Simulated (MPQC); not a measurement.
# BH2SF (SMILES FBS) at 5 levels

Aim: a comparison of 5 runs (HF/STO-3G, HF/def2-SVP, HF/aug-cc-pVDZ, PBE/def2-SVP, PBE0/def2-SVP) of BH2SF. 

The calculation is run with MPQC 2.3.1.

**1. The structure to begin with**

BH2SF: 5 atoms, total charge 0, spin state singlet. As SMILES, `FBS`. The coordinates come from a PBE0-D4/def2-TZVP relaxation. This is one conformer, not always the lowest.

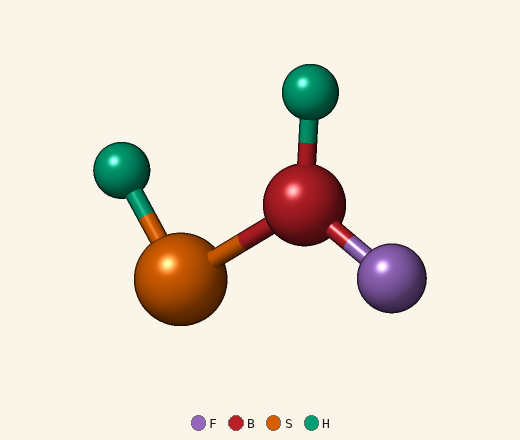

Viewed from a chosen angle; fluorine purple, boron red, sulfur orange, hydrogen teal.

**2. Energy and forces at HF/STO-3G (run 1)**

Contents of mol.in:

```
% emacs should use -*- KeyVal -*- mode
molecule<Molecule>: (
    symmetry = c1
    unit = angstrom
    { atoms geometry } = {
        F  [ -1.119100 -0.905900 -1.069200 ]
        B  [ -0.412800 -0.339100 -0.106100 ]
        S  [ 0.972400 0.698600 -0.579400 ]
        H  [ -0.712000 -0.530900 1.033700 ]
        H  [ 1.321400 1.003700 0.679600 ]
    }
)
basis<GaussianBasisSet>: (
    name = "STO-3G"
    molecule = $:molecule
    basisdir = "."
    puream = yes
)
mpqc: (
    checkpoint = no
    savestate = no
    restart = no
    do_energy = yes
    do_gradient = yes
    optimize = no
    mole<CLHF>: (
        molecule = $:molecule
        basis = $:basis
        total_charge = 0
        memory = 1000000000
        print_evals = yes
        print_npa = yes
        maxiter = 120
        value_accuracy = 1e-08
        guess_wavefunction<CLHF>: (
            molecule = $:molecule
            total_charge = 0
            memory = 1000000000
            value_accuracy = 1e-3
            basis<GaussianBasisSet>: (
                name = "MINI (Huzinaga)"
                molecule = $:molecule
            )
        )
    )
)
```

The basis set STO-3G is read from a file made from the Basis Set Exchange's data (not shown).

Launch:

```bash
$ mpqc mol.in > mol.out
```

The log of the run:

```text
MPQC: Massively Parallel Quantum Chemistry
[...]
      CLSCF::init: total charge = 0
[...]
      nbasis = 21
[...]
      iter     1 energy = -519.5882527956 delta = 4.88960e-01
[...]
  LUMO is    17   A =   0.290153
  total scf energy = -516.8237919674
[...]
Value of the MolecularEnergy: -516.8237919674
  Gradient of the MolecularEnergy:
      1   -0.0087342956
      2   -0.0072070354
      3   -0.0182686941
      4    0.0060575725
      5    0.0049077735
      6    0.0093475552
      7    0.0076212179
      8    0.0051863978
      9   -0.0188454634
     10   -0.0053110444
     11   -0.0034928403
     12    0.0176610300
[...]
      symmetry = c1
[...]
```

Wall time 0.36 s (1 thread of Intel Xeon 6975P-C (Granite Rapids), shared host).

**3. Energy and gradient at HF/def2-SVP (run 2)**

Contents of job.in:

```
% emacs should use -*- KeyVal -*- mode
molecule<Molecule>: (
   symmetry = c1
   unit = angstrom
   { atoms geometry } = {
      F  [ -1.119100      -0.905900      -1.069200 ]
      B  [ -0.412800      -0.339100      -0.106100 ]
      S  [ 0.972400       0.698600      -0.579400 ]
      H  [ -0.712000      -0.530900       1.033700 ]
      H  [ 1.321400       1.003700       0.679600 ]
   }
)
basis<GaussianBasisSet>: (
   name = "def2-SVP"
   molecule = $:molecule
   basisdir = "."
   puream = yes
)
mpqc: (
   checkpoint = no
   savestate = no
   restart = no
   do_energy = yes
   do_gradient = yes
   optimize = no
   mole<CLHF>: (
      molecule = $:molecule
      basis = $:basis
      total_charge = 0
      memory = 1000000000
      print_evals = yes
      print_npa = yes
      maxiter = 120
      value_accuracy = 1e-08
      guess_wavefunction<CLHF>: (
         molecule = $:molecule
         total_charge = 0
         memory = 1000000000
         value_accuracy = 1e-3
         basis<GaussianBasisSet>: (
            name = "3-21G"
            molecule = $:molecule
         )
      )
   )
)
```

The basis set def2-SVP is read from a file made from the Basis Set Exchange's data (not shown).

Launch:

```bash
$ mpqc job.in > job.out
```

The log of the run:

```text
MPQC: Massively Parallel Quantum Chemistry
[...]
      CLSCF::init: total charge = 0
[...]
      nbasis = 35
[...]
      iter     1 energy = -518.1139283137 delta = 2.44503e-01
[...]
  LUMO is    17   A =   0.119385
  total scf energy = -522.6761282332
[...]
Value of the MolecularEnergy: -522.6761282332
  Gradient of the MolecularEnergy:
      1   -0.0033760631
      2   -0.0027505062
      3   -0.0059659771
      4    0.0077993769
      5    0.0061334740
      6    0.0063270984
      7   -0.0038136205
      8   -0.0030866109
      9   -0.0056603510
     10    0.0003716318
     11    0.0002881925
     12    0.0004199586
[...]
      symmetry = c1
[...]
```

It took 2.5 s on 1 thread of Intel Xeon 6975P-C (Granite Rapids), shared host; peak memory 0.15 GiB.

Runs 3 to 4 aren't shown in full; the table further down has their settings and results.

**4. Energy and gradient at PBE0/def2-SVP (run 5)**

Contents of mol.in:

```
% emacs should use -*- KeyVal -*- mode
molecule<Molecule>: (
  symmetry = c1
  unit = angstrom
  { atoms geometry } = {
    F  [ -1.119100 -0.905900 -1.069200 ]
    B  [ -0.412800 -0.339100 -0.106100 ]
    S  [ 0.972400 0.698600 -0.579400 ]
    H  [ -0.712000 -0.530900 1.033700 ]
    H  [ 1.321400 1.003700 0.679600 ]
  }
)
basis<GaussianBasisSet>: (
  name = "def2-SVP"
  molecule = $:molecule
  basisdir = "."
  puream = yes
)
mpqc: (
  checkpoint = no
  savestate = no
  restart = no
  do_energy = yes
  do_gradient = yes
  optimize = no
  mole<CLKS>: (
    molecule = $:molecule
    basis = $:basis
    total_charge = 0
    memory = 1000000000
    print_evals = yes
    print_npa = yes
    maxiter = 120
    value_accuracy = 1e-08
    functional<SumDenFunctional>: (
      a0 = 0.25
      coefs = [ 0.75 1 ]
      funcs: [ <PBEXFunctional>: () <PBECFunctional>: () ]
    )
    integrator<RadialAngularIntegrator>: ( grid = xfine )
    guess_wavefunction<CLHF>: (
      molecule = $:molecule
      total_charge = 0
      memory = 1000000000
      value_accuracy = 1e-3
      basis<GaussianBasisSet>: (
        name = "STO-3G"
        molecule = $:molecule
      )
    )
  )
)
```

The basis set def2-SVP is read from a file made from the Basis Set Exchange's data (not shown).

Launch:

```bash
$ mpqc mol.in > mol.out
```

The log of the run:

```text
MPQC: Massively Parallel Quantum Chemistry
[...]
      CLSCF::init: total charge = 0
[...]
      nbasis = 21
[...]
      iter     1 energy = -516.1429637096 delta = 4.97122e-01
[...]
  Integrated electron density error = 0.002888494518
  iter     1 energy = -523.2864714552 delta = 1.73089e-01
  Integrated electron density error = -0.000225008714
  iter     2 energy = -523.5213375450 delta = 4.51195e-02
[...]
  Integrated electron density error = -0.000000309845
  iter    12 energy = -523.6716681732 delta = 2.94359e-07
  Integrated electron density error = -0.000000309844
  iter    13 energy = -523.6716681732 delta = 9.87743e-08
  Integrated electron density error = -0.000000309842
  iter    14 energy = -523.6716681732 delta = 1.49784e-08
[...]
  LUMO is    17   A =  -0.015981
  total scf energy = -523.6716681732
[...]
  Integrated electron density error = -0.000000311865
  Total Gradient:
[...]
Value of the MolecularEnergy: -523.6716681732
  Gradient of the MolecularEnergy:
      1    0.0002577426
      2    0.0002034622
      3    0.0000610535
      4   -0.0009801738
      5   -0.0005706869
      6    0.0054736978
      7    0.0003011526
      8    0.0003392849
      9    0.0037760749
     10    0.0016551166
     11    0.0010751266
     12   -0.0056439896
[...]
        symmetry = c1
[...]
```

Wall time 16 s (1 thread of Intel Xeon 6975P-C (Granite Rapids), shared host); peak memory 0.17 GiB.

**5. The series**

```
run           level   starting guess  integration grid  energy (Eh)  HOMO energy (eV)  LUMO energy (eV)  HOMO–LUMO gap (eV)  wall time
  1       HF/STO-3G  MINI (Huzinaga)                 –  -516.823792             -8.00              7.90               15.89     0.36 s
  2     HF/def2-SVP            3-21G                 –  -522.676128            -11.03              3.25               14.28      2.5 s
  3  HF/aug-cc-pVDZ    huckel STO-3G                 –  -522.915321            -11.11              1.02               12.13       29 s
  4    PBE/def2-SVP           STO-3G             xfine  -523.630434             -6.96             -1.38                5.58       20 s
  5   PBE0/def2-SVP           STO-3G             xfine  -523.671668             -8.24             -0.43                7.80       16 s
```

**6. What came out**

```
                       quantity          value
            run 5: total energy  -523.67167 Eh
             run 5: HOMO energy       -8.24 eV
             run 5: LUMO energy       -0.43 eV
           run 5: HOMO–LUMO gap        7.80 eV
run 5: largest force on an atom     0.307 eV/Å
```

The HOMO–LUMO gap runs from 5.58 eV (PBE/def2-SVP) to 15.89 eV (HF/STO-3G). The two ends differ in method and basis. Totals of different functionals can't be ranked against each other. In run 1 the basis is minimal, so the values are rough. All runs together took 67 s, the longest 29 s.
